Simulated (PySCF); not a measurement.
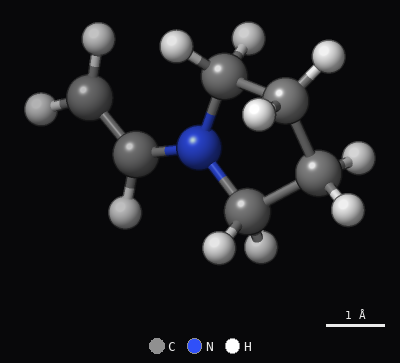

Starting structure of C$_{6}$H$_{11}$N. The picture is a ball-and-stick view, seen at a tilt.

The start comes from GFN2-xTB.

Computed with PBE0-D3(BJ)/def2-SVP geometry optimisation, gas phase (PySCF 2.14.0, density-fitted response routines).

```xyz
18

C     2.6165   -0.2971    0.9318
C     1.7470   -0.6335   -0.0200
N     0.4486   -0.2345   -0.1088
C    -0.1796    0.6703    0.8241
C    -1.5061    1.0283    0.1549
C    -1.8244   -0.2274   -0.6554
C    -0.4465   -0.6517   -1.1615
H     3.6237   -0.6669    0.9036
H     2.3596    0.3457    1.7535
H     2.0491   -1.2888   -0.8271
H     0.4496    1.5490    0.9980
H    -0.3452    0.1718    1.7905
H    -1.3683    1.8772   -0.5163
H    -2.2828    1.2753    0.8759
H    -2.2356   -0.9978   -0.0017
H    -2.5271   -0.0429   -1.4656
H    -0.3795   -1.7306   -1.3336
H    -0.2078   -0.1400   -2.1071
```

Question: Where does the relaxation end?

Answer: The atom that moves furthest after the best rigid fit is H12 (0.064 Å). Largest moves by element: H 0.064 Å, C 0.029 Å, N 0.022 Å. Among the contacts that change: C1–H8 1.073 → 1.090 Å, C1–C2 1.332 → 1.348 Å, C2–H10 1.083 → 1.096 Å, C5–H13 1.091 → 1.102 Å. After 4 geometry steps the energy has fallen by 1.04 kcal/mol. Largest force component: 0.68 eV/Å at the start, 0.017 eV/Å at the end.

Step by step:

```csv
step,"E − E(0), kcal/mol","largest force component, eV/Å"
0,0.00,0.6841
1,-1.03,0.1343
2,-1.03,0.0910
3,-1.04,0.0485
4,-1.04,0.0165
```

The structure at the end:

```xyz
18

C     2.6143   -0.3045    0.9565
C     1.7381   -0.6395   -0.0116
N     0.4457   -0.2237   -0.1277
C    -0.1680    0.6853    0.8106
C    -1.5101    1.0177    0.1630
C    -1.8206   -0.2337   -0.6558
C    -0.4493   -0.6373   -1.1868
H     3.6258   -0.7098    0.9325
H     2.3533    0.3621    1.7807
H     2.0531   -1.3186   -0.8122
H     0.4608    1.5805    0.9683
H    -0.2928    0.2065    1.8033
H    -1.3979    1.8858   -0.5071
H    -2.2894    1.2660    0.8976
H    -2.2150   -1.0266    0.0007
H    -2.5561   -0.0640   -1.4553
H    -0.3727   -1.7209   -1.3788
H    -0.2279   -0.1193   -2.1428
```

The end point in the same view:

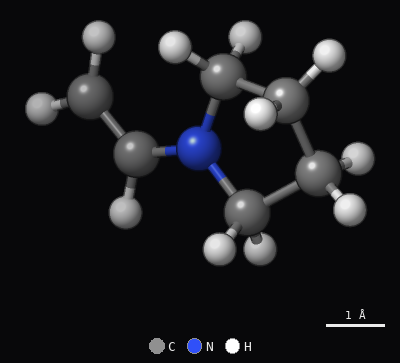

Timing: the PBE0-D3(BJ)/def2-SVP geometry optimisation behind this (18 atoms in its input) took 43 s of wall time on one thread (processor not recorded).
